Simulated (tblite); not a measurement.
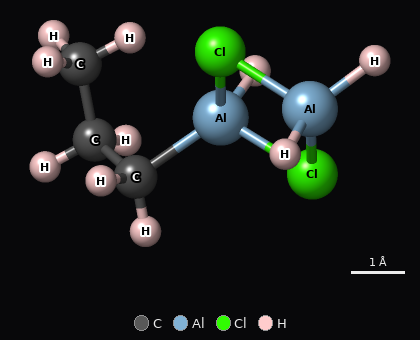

**Figure 1.** The input geometry (ball-and-stick view, seen at a tilt). Sticks mark near contacts. Bond lengths as drawn: Al–C 1.99 Å, Al–Cl 2.17 to 2.23 Å, Al–H 1.54 Å, C–C 1.52 to 1.54 Å and C–H 1.09 to 1.10 Å.

**Molecular dynamics of C3H10Al2Cl2**

System: C3H10Al2Cl2, SMILES CC[CH2][AlH-]1[Cl+][AlH2-][Cl+]1.
Method: GFN2-xTB Langevin dynamics, gas phase (tblite 0.8.0).

Input:
```
{"job": {"kind": "md", "xc": "GFN2-xTB", "basis": "xTB", "temperature": 400, "steps": 2000, "every": 50}, "charge": 0, "multiplicity": 1}
C     -2.072048     0.731012     0.664605
C     -2.059749    -0.404437    -0.345684
C     -0.722130    -1.159976    -0.272408
Al     0.625151     0.261038    -0.607367
Cl     1.754416     0.874729     1.215275
Al     3.605903     0.119808     0.363969
Cl     2.542887    -0.490034    -1.435123
H     -1.978004     0.343818     1.676929
H     -1.217144     1.391288     0.470561
H     -2.984167     1.319035     0.598319
H     -2.183384     0.013965    -1.348710
H     -2.904791    -1.074276    -0.162078
H     -0.736629    -1.973234    -1.011420
H     -0.665519    -1.664933     0.703543
H      0.418174     1.569348    -1.397488
H      4.027237    -1.143921     1.141806
H      4.542800     1.298800     0.034285
```

The first line tells a small driver script what to run in tblite; the rest is the geometry in Å.

Run on 1 CPU thread, shared host.

Command:
```bash
OMP_NUM_THREADS=1 python <driver script> task.json out
```

Log:
```
t/fs     T/K      E/eV
    0.0   345.3   -624.63661
   25.0   279.5   -624.29140
   50.0   278.5   -624.00807
   75.0   296.3   -623.84705
  100.0   237.8   -623.91697
  125.0   329.7   -623.85873
  150.0   293.3   -623.95136
  175.0   293.9   -624.03293
  200.0   264.9   -623.94212
  225.0   307.4   -623.96444
  250.0   367.5   -623.97366
  275.0   355.4   -624.09825
  300.0   320.1   -623.84136
  325.0   410.7   -623.89529
  350.0   386.3   -623.75048
  375.0   395.5   -623.67468
  400.0   468.3   -623.84840
  425.0   522.1   -623.85730
  450.0   310.3   -623.36076
  475.0   511.5   -623.63335
  500.0   578.0   -623.68934
  525.0   455.0   -623.51716
  550.0   365.6   -623.63295
  575.0   563.1   -623.94254
  600.0   477.5   -623.80693
  625.0   260.1   -623.52345
  650.0   450.1   -623.67258
  675.0   456.1   -623.60353
  700.0   351.6   -623.52268
  725.0   438.7   -623.74239
  750.0   414.8   -623.84061
  775.0   375.4   -623.91713
  800.0   255.7   -623.54380
  825.0   452.6   -623.74031
  850.0   390.6   -623.84080
  875.0   407.8   -624.07623
  900.0   410.5   -623.82573
  925.0   375.9   -623.87540
  950.0   289.7   -623.88951
  975.0   412.1   -623.96029
 1000.0   377.2   -623.88087
```

Trajectory as extended XYZ (Å, eV, eV/Å), 13 of the 41 frames kept, from step=0 to step=40:
```
17
Properties=species:S:1:pos:R:3:forces:R:3 step=0 time_fs=0.0 energy=-624.63661 temperature=345.3
C    -2.0720    0.7310    0.6646   -0.0007  -0.0002   0.0023
C    -2.0597   -0.4044   -0.3457    0.0018   0.0015   0.0027
C    -0.7221   -1.1600   -0.2724    0.0007  -0.0030   0.0039
Al    0.6252    0.2610   -0.6074    0.0048   0.0006   0.0017
Cl    1.7544    0.8747    1.2153   -0.0005  -0.0005   0.0052
Al    3.6059    0.1198    0.3640    0.0007  -0.0002  -0.0053
Cl    2.5429   -0.4900   -1.4351    0.0040  -0.0013   0.0021
H    -1.9780    0.3438    1.6769    0.0013   0.0002   0.0065
H    -1.2171    1.3913    0.4706   -0.0034  -0.0011   0.0018
H    -2.9842    1.3190    0.5983   -0.0082   0.0006  -0.0025
H    -2.1834    0.0140   -1.3487    0.0016  -0.0020  -0.0014
H    -2.9048   -1.0743   -0.1621   -0.0004   0.0056  -0.0036
H    -0.7366   -1.9732   -1.0114   -0.0042  -0.0036  -0.0032
H    -0.6655   -1.6649    0.7035    0.0005  -0.0014  -0.0011
H     0.4182    1.5693   -1.3975    0.0021   0.0033  -0.0083
H     4.0272   -1.1439    1.1418    0.0007   0.0028  -0.0022
H     4.5428    1.2988    0.0343   -0.0009  -0.0015   0.0014
17
Properties=species:S:1:pos:R:3:forces:R:3 step=3 time_fs=75.0 energy=-623.84705 temperature=296.3
C    -2.2782    0.7879    0.7120    0.0422  -0.5172  -1.9226
C    -2.3866   -0.4581   -0.1672    0.4351  -1.1930   0.5079
C    -0.9605   -1.0356   -0.3620    0.0934   2.0039  -0.2961
Al    0.4274    0.3067   -0.8898    0.0688  -0.1907   0.3889
Cl    1.6376    0.8763    1.2299   -1.0711   0.4560  -0.2469
Al    3.3820    0.0927    0.4644    0.9207   0.5997  -0.6999
Cl    2.3750   -0.7558   -1.3337   -0.3847   0.4915   0.0083
H    -1.7776    0.4342    1.5798    0.2102   0.4659   0.8787
H    -1.7122    1.5654    0.1590   -0.0707  -0.3865   0.4894
H    -3.2782    1.1184    0.8433   -0.6162   0.5938   0.7148
H    -2.9744   -0.3387   -1.0622    0.4387   0.6360  -0.7597
H    -2.9939   -1.2289    0.3299    0.1428   0.0683   0.5327
H    -0.9406   -1.9117   -0.9459   -0.2099  -1.3108  -0.5920
H    -0.5274   -1.2541    0.6099   -0.2094  -0.5919   0.6361
H     0.1816    1.6722   -1.5277    0.3781   0.0823  -0.1247
H     3.7812   -1.0023    1.3292    0.2099  -1.3463   0.7863
H     4.5940    1.0284    0.1664   -0.3780   0.1389  -0.3011
17
Properties=species:S:1:pos:R:3:forces:R:3 step=7 time_fs=175.0 energy=-624.03293 temperature=293.9
C    -2.0019    0.7915    0.5224   -0.0370  -0.9971  -0.1548
C    -2.2993   -0.6952    0.2605    1.8506  -0.4417  -1.5780
C    -0.8562   -1.3340   -0.0858   -0.8705   0.2839   0.3231
Al    0.2964    0.2156   -0.6945   -0.0876  -0.8479   0.3178
Cl    1.3465    1.1583    1.0439   -0.3986   0.2354  -0.3092
Al    3.0768    0.0344    0.5286    0.5264   0.1601  -0.2072
Cl    2.1908   -0.8400   -1.3155    0.2581   0.3058   0.5852
H    -1.3190    0.7880    1.3531   -0.2577   0.2241   1.0027
H    -1.3377    1.2778   -0.2323   -0.9723  -0.2581  -0.3262
H    -2.9421    1.2851    0.6911    0.0658   0.6538   0.1285
H    -2.9855   -0.8863   -0.5894    0.3862   0.4317   0.3534
H    -2.7180   -1.2032    1.1124   -0.1468   0.1309   0.4185
H    -0.9670   -2.1746   -0.8024   -0.0543   0.2936   0.3747
H    -0.4673   -1.7962    0.8553   -0.1921   0.0998  -0.4225
H     0.1759    1.1848   -1.8390    0.0636   0.3800  -0.3115
H     3.1950   -0.8049    1.7933    0.0300  -0.5187   0.0541
H     4.2352    1.0421    0.2524   -0.1638  -0.1356  -0.2486
17
Properties=species:S:1:pos:R:3:forces:R:3 step=10 time_fs=250.0 energy=-623.97366 temperature=367.5
C    -2.3060    0.9680    0.7248   -0.7684   1.1852   0.9748
C    -2.4284   -0.4352    0.1728   -0.5555   0.6596  -2.0076
C    -1.0215   -0.9739   -0.1787   -1.0549  -1.1750   2.5025
Al    0.3447    0.2594   -0.7197    0.7646   0.6780  -0.4395
Cl    1.4087    1.2886    1.1749   -0.0674  -0.4575  -0.7176
Al    3.1143    0.1103    0.5542    0.3755   0.0703  -0.8397
Cl    2.0822   -0.9830   -1.1901    0.1009   0.2477   0.8003
H    -1.8489    0.9310    1.7460   -0.1857   0.0743  -0.8526
H    -1.6716    1.5399    0.0468    0.3519   0.0922   0.0238
H    -3.2486    1.6210    0.8340    0.9756  -1.4031  -0.2226
H    -3.0038   -0.4395   -0.8020    0.3467   0.3316   0.8509
H    -3.0030   -1.0550    0.8303   -0.0661  -0.5042   0.5222
H    -1.1750   -1.8881   -0.7505    0.1750  -0.1409  -0.2979
H    -0.6822   -1.3926    0.8516    0.1098   0.3099  -0.9938
H     0.4507    1.3140   -1.8417   -0.1160   0.1177   0.2215
H     3.6229   -0.6209    1.8013   -0.1432  -0.1667   0.0171
H     4.1630    0.7667   -0.4472   -0.2428   0.0809   0.4583
17
Properties=species:S:1:pos:R:3:forces:R:3 step=13 time_fs=325.0 energy=-623.89529 temperature=410.7
C    -2.2063    1.2267    0.8290    0.4545  -0.5600  -1.0751
C    -2.4820   -0.0618   -0.0189   -0.8784   0.4524   0.1428
C    -1.2559   -1.0377    0.0445   -0.9795  -0.0348  -0.8131
Al    0.1280    0.2153   -0.6672    0.4551   0.1578   0.2168
Cl    1.1930    1.1272    1.0540    0.4145  -0.0068   0.1469
Al    3.1682    0.0495    0.7173   -1.2697   0.0621   0.0576
Cl    2.0605   -0.8061   -1.0144    0.6113  -0.1872   0.0802
H    -1.8124    0.9374    1.7745    0.7365  -0.3376   0.6084
H    -1.5095    1.8344    0.2593    0.7031   0.0314  -0.0137
H    -2.9566    1.9445    1.0971   -1.2394  -0.2496  -0.4506
H    -2.5885    0.2220   -1.1151   -0.4868  -0.2440   1.2833
H    -3.4250   -0.5040    0.4463    0.9755   0.2154  -1.0952
H    -1.4655   -2.0143   -0.4804   -0.0748   0.9769  -0.3865
H    -1.2653   -1.4360    1.0308    0.5839   0.0650   1.3625
H     0.2807    1.2939   -1.8261   -0.3786  -0.3623   0.3471
H     3.2389   -1.0058    1.8723    0.1598   0.1377  -0.3034
H     4.1323    1.2015    0.4264    0.2130  -0.1164  -0.1082
17
Properties=species:S:1:pos:R:3:forces:R:3 step=17 time_fs=425.0 energy=-623.85730 temperature=522.1
C    -2.4233    1.4160    1.0469   -1.0941   1.6745  -1.0120
C    -2.5799    0.2467    0.1407   -0.4248  -1.1974   0.0267
C    -1.4499   -0.7576    0.4247    0.3204  -0.0228   0.4773
Al    0.1202   -0.0590   -0.5830   -0.4157   1.0955   0.4202
Cl    1.0507    1.2074    1.1293    0.1017   0.0007   0.0202
Al    2.9623    0.2767    0.8056   -1.1670  -0.8825   1.1936
Cl    2.1833   -0.5933   -1.0096   -0.2423  -0.6115  -0.4240
H    -2.0941    1.1725    2.0108    0.0062  -0.6583   1.3196
H    -1.7442    2.1795    0.7265    0.7888   0.1935  -0.7347
H    -3.3748    1.9410    1.0580   -0.2709   0.0885   0.4990
H    -2.6300    0.4685   -0.9516    0.1983   0.2145   0.7603
H    -3.5582   -0.2629    0.3907    0.7580   0.4632  -0.2391
H    -1.8541   -1.6279   -0.0196   -0.1188  -1.6141  -0.4435
H    -1.3792   -0.9879    1.5327   -0.0498   0.3369  -0.9735
H    -0.2243    1.0633   -1.6380    0.2672  -0.3430   0.0170
H     3.1778   -0.7792    1.9568   -0.0126   0.1159  -0.3420
H     3.9637    1.1745    0.3178    1.3554   1.1461  -0.5650
17
Properties=species:S:1:pos:R:3:forces:R:3 step=20 time_fs=500.0 energy=-623.68934 temperature=578.0
C    -2.6932    1.4051    0.8950    0.4380  -1.4905  -0.1766
C    -2.6663   -0.0049    0.2529   -1.3174  -0.4318   0.5169
C    -1.4917   -0.9049    0.4884    2.1364   0.6431   1.8265
Al    0.0057    0.1484   -0.4596    0.2882   0.2692   0.2402
Cl    0.9992    1.4289    1.2017    0.5584  -0.6016  -0.3384
Al    2.8980    0.3879    0.7625   -0.9461  -0.6229  -0.0684
Cl    2.1829   -0.6592   -1.0397   -1.2773   0.3349   0.3491
H    -2.9504    1.2430    1.9729    0.9214   0.6699  -0.8252
H    -1.7230    1.9029    0.5982   -1.0333  -0.3163   0.9249
H    -3.5254    1.9190    0.4425   -0.0850   0.3874  -0.0640
H    -2.6887    0.0469   -0.7888   -0.5344   0.7617  -2.0226
H    -3.5628   -0.5836    0.5399   -0.0929   0.4682   0.1155
H    -1.6409   -1.9357    0.1460   -0.2850   0.1787   0.2015
H    -1.3878   -0.8897    1.6312    0.3407  -0.6034  -1.0875
H    -0.2226    1.3520   -1.5012    0.0844  -0.6053   0.2532
H     3.2108   -0.7941    1.6862   -0.0289   0.0540   0.3447
H     3.9209    1.1800    0.0719    0.8328   0.9045  -0.1895
17
Properties=species:S:1:pos:R:3:forces:R:3 step=23 time_fs=575.0 energy=-623.94254 temperature=563.1
C    -2.6725    1.2281    0.7135   -1.7667  -2.0365  -0.7417
C    -2.5439   -0.2833    0.3624   -0.4997  -0.2530   0.7353
C    -1.1250   -0.8338    0.5233   -0.2683  -1.5306  -0.1397
Al    0.0275    0.3691   -0.4035    0.7134   1.4780  -1.7470
Cl    1.2493    1.8502    0.8212   -0.0553  -0.7688  -0.0303
Al    2.8262    0.2806    0.6832   -0.4126   0.3767  -0.7153
Cl    1.8520   -0.6963   -1.0785    0.1588   0.2936   0.4941
H    -2.4856    1.3511    1.7627    0.2601   0.4606   0.2101
H    -2.0451    1.7992    0.0377   -0.0531   0.2574   0.1925
H    -3.7832    1.3183    0.5061    1.2873   0.9940   0.3183
H    -2.9180   -0.3757   -0.6715    0.2535  -0.3227   0.4158
H    -3.2146   -0.8466    1.0762    0.2870   0.4355  -0.8974
H    -1.0348   -1.9269    0.2061   -0.3954   0.9606  -0.2160
H    -0.9052   -0.9727    1.5691   -0.0094   0.2905   0.9605
H    -0.3100    1.2832   -1.7623    0.2041  -0.5332   0.9082
H     2.9735   -0.7812    1.7437   -0.1169  -0.2397   0.3921
H     3.9676    1.1576    0.2255    0.4133   0.1375  -0.1399
17
Properties=species:S:1:pos:R:3:forces:R:3 step=27 time_fs=675.0 energy=-623.60353 temperature=456.1
C    -3.1088    0.9663    0.9126   -2.1504  -0.6167  -0.3757
C    -2.7397   -0.5380    0.8579   -0.4159   0.8368  -2.8818
C    -1.2537   -0.7713    0.4029   -0.5485  -1.8147   1.2868
Al    0.0313    0.5041   -0.4452    0.1251  -0.7448   0.5586
Cl    1.4276    1.9262    0.4577   -0.2396   0.1815   0.2462
Al    2.8903    0.3372    0.8275   -0.5537  -0.6650   0.1524
Cl    1.8012   -0.9071   -0.5887    0.1435  -0.0218   0.0983
H    -2.5377    1.4908    1.6948   -0.2430  -0.0924  -0.7215
H    -3.0601    1.3780   -0.1223    0.6286   0.0480   0.9135
H    -4.2617    1.0505    1.1317    2.0320  -0.0969   0.0521
H    -3.4824   -1.0364    0.1134    1.2191   0.7301   0.8505
H    -2.9608   -0.9970    1.7614   -0.0414  -0.6568   1.8117
H    -1.2800   -1.2427   -0.5819   -0.2963   0.0467  -0.8686
H    -0.9206   -1.7641    0.9760   -0.0693   2.0110  -0.4887
H    -0.0511    0.8940   -1.9054   -0.1398   0.2952  -0.2636
H     2.7682   -0.3702    2.2036   -0.1368   0.1866   0.0001
H     4.2112    0.8040    0.3528    0.6864   0.3730  -0.3705
17
Properties=species:S:1:pos:R:3:forces:R:3 step=30 time_fs=750.0 energy=-623.84061 temperature=414.8
C    -2.9381    1.0630    0.8894    1.1800   0.5014   0.2969
C    -2.8466   -0.4058    0.7014    0.5180  -0.9786   0.7232
C    -1.6341   -0.6990   -0.2015   -0.4154   0.5895   0.6306
Al   -0.0524    0.4218   -0.3319    0.1550   1.5489  -0.6395
Cl    1.3311    1.7932    0.8575   -0.6268   0.6457   0.3353
Al    2.9516    0.4736    0.9135   -0.2143  -0.5183   0.1508
Cl    1.6665   -0.8713   -0.3434    0.4040  -0.4682  -0.0416
H    -2.0483    1.3691    1.4428    0.1340   0.2216   0.1958
H    -2.9135    1.5979   -0.0263    0.2083   0.2679  -1.1775
H    -3.7864    1.4256    1.3784   -1.3955   0.1731   1.0847
H    -3.6603   -0.7585    0.1156   -1.2113  -0.4060   0.0136
H    -2.8471   -0.9189    1.7084    0.1944   0.3659  -1.0658
H    -2.0720   -0.4939   -1.1892    0.5684  -0.3637  -0.2795
H    -1.2964   -1.7153   -0.1246   -0.2441  -0.9792  -0.2129
H    -0.1469    1.5989   -1.4633    0.1226  -0.6630   0.3157
H     3.0390    0.0075    2.4068    0.1779  -0.0433  -0.3017
H     4.0075    0.8117   -0.1186    0.4447   0.1061  -0.0282
17
Properties=species:S:1:pos:R:3:forces:R:3 step=33 time_fs=825.0 energy=-623.74031 temperature=452.6
C    -2.8296    1.4435    0.9833   -0.6060   1.2777   1.7561
C    -2.9419   -0.0383    0.7564    0.7790   0.2101  -1.7670
C    -1.6700   -0.5881   -0.0226   -0.6089   0.8705   0.1687
Al   -0.0353    0.6229   -0.1940   -1.2924  -0.7772  -1.2192
Cl    1.0185    1.7440    1.1431    1.2951   0.1553   0.7922
Al    2.9540    0.2853    0.8482    0.6689   0.5705   0.1633
Cl    1.8518   -0.9259   -0.4454   -0.5892   0.1330  -0.0234
H    -1.9916    1.9040    1.5732   -0.1500  -1.0540  -0.6369
H    -2.9595    2.0089    0.0982    0.4507   0.3155  -1.2223
H    -3.7056    1.7591    1.5576   -0.2140  -0.0802   0.3148
H    -3.8489   -0.1374    0.1034    0.6504  -0.3371   0.6379
H    -3.0900   -0.5604    1.6807   -0.0175  -0.2722   0.3711
H    -1.9636   -0.6294   -1.1165    0.4031  -0.3735   0.9429
H    -1.4922   -1.5789    0.3995    0.0167  -0.3328  -0.5502
H     0.0040    1.5329   -1.4941    0.1114  -0.2937   0.2031
H     3.2517   -0.1236    2.3362   -0.2454   0.0614  -0.3408
H     4.1733    0.8813   -0.0422   -0.6519  -0.0733   0.4096
17
Properties=species:S:1:pos:R:3:forces:R:3 step=37 time_fs=925.0 energy=-623.87540 temperature=375.9
C    -2.7440    2.1077    1.0766    0.8753  -0.2606  -0.2413
C    -2.8380    0.5564    0.9732    0.2598   0.2401  -0.4710
C    -1.6939   -0.1524    0.1942   -0.9470  -1.2794   0.0628
Al   -0.1625    0.7866   -0.4730    0.6456   0.6230   0.7094
Cl    1.0172    1.8416    1.1570    0.0345  -0.2882  -0.4352
Al    2.4777    0.1839    1.0333   -0.0849   0.8052  -0.7622
Cl    1.2908   -0.8204   -0.4943    0.4538  -0.2735   0.0228
H    -1.8729    2.3143    1.7848   -1.4400   0.1092  -0.7108
H    -2.5110    2.6686    0.1258   -0.1963  -0.9392   0.6695
H    -3.7388    2.4481    1.4088    0.8170   0.1604   0.2652
H    -3.8253    0.2602    0.6137    0.0326   0.0636  -0.2286
H    -2.7665    0.2058    1.9942   -0.0716  -0.1240   0.2996
H    -1.9668   -0.4876   -0.8469   -0.6389   0.6655   0.0589
H    -1.5718   -1.2129    0.5780    0.0823   0.9341   0.3440
H     0.0152    1.6597   -1.6846    0.0588   0.1530  -0.3313
H     2.4964   -0.2282    2.4585    0.0650  -0.5285   0.6307
H     3.7003    0.6390    0.1945    0.0539  -0.0608   0.1175
17
Properties=species:S:1:pos:R:3:forces:R:3 step=40 time_fs=1000.0 energy=-623.88087 temperature=377.2
C    -2.6541    2.3336    0.9385    1.5022  -1.5889   0.4316
C    -3.0340    0.8102    0.9292    0.1105   0.7094   0.3536
C    -2.1649    0.0067   -0.0850   -1.1572   0.6004  -0.3402
Al   -0.3938    0.7588   -0.3957    1.2536  -0.5948   0.7424
Cl    1.0202    1.7904    1.0894   -0.3537  -0.0628  -0.2252
Al    2.3567    0.1239    1.3757    0.4080  -0.0083  -1.4030
Cl    1.3918   -0.9288   -0.3614   -0.3685   0.6413   0.4599
H    -1.6006    2.3292    1.3752   -0.9827   0.2997  -0.3600
H    -2.5210    2.7129   -0.0956   -0.6922   0.0258   0.7648
H    -3.2911    2.8716    1.6458    0.0881   0.1615  -0.7486
H    -4.1156    0.7018    0.7033    0.5601  -0.0248   0.1776
H    -2.8242    0.4084    1.9754   -0.4260   0.4137  -1.2684
H    -2.5407    0.1045   -1.1545    0.0978   0.6079   0.6757
H    -2.4771   -0.9996    0.0782    0.4061  -1.1773   0.3841
H    -0.0201    1.4633   -1.6485    0.1112   0.3832  -0.5800
H     1.8851   -0.5160    2.6516    0.0606  -0.2483   0.5254
H     3.8402    0.4968    0.8551   -0.6179  -0.1379   0.4105
```

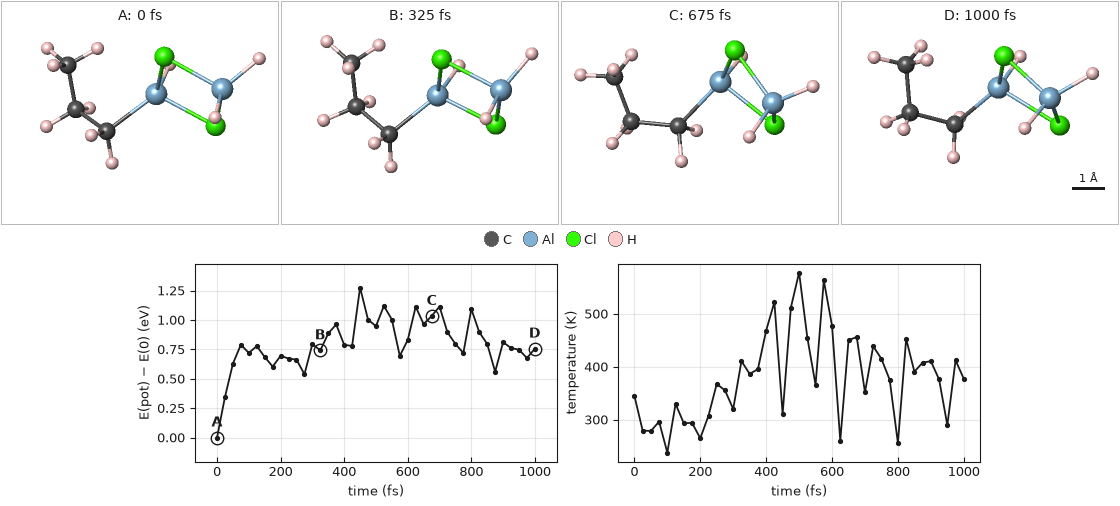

**Figure 2.** Frames of the molecular dynamics (ball-and-stick, seen at a tilt) above the curves, on which the letters mark them. The trajectory kept here has 41 frames over 1000 fs. The temperature starts at 345 K, ranges from 238 to 578 K and averages 408 K over the second half. The potential energy ends 0.756 eV above its first value. After an unweighted best fit of the last frame on the first, the root-mean-square displacement is 1.09 Å, and H12 has moved furthest (1.86 Å).

Summary:

```json
{"quantity": "outcome", "value": "finished"}
{"quantity": "mean temperature over the second half", "value": "408 K"}
{"quantity": "trajectory", "value": "41 frames kept, 1000 fs"}
{"quantity": "wall time", "value": "20 s"}
{"quantity": "peak memory", "value": "0.18 GiB"}
```
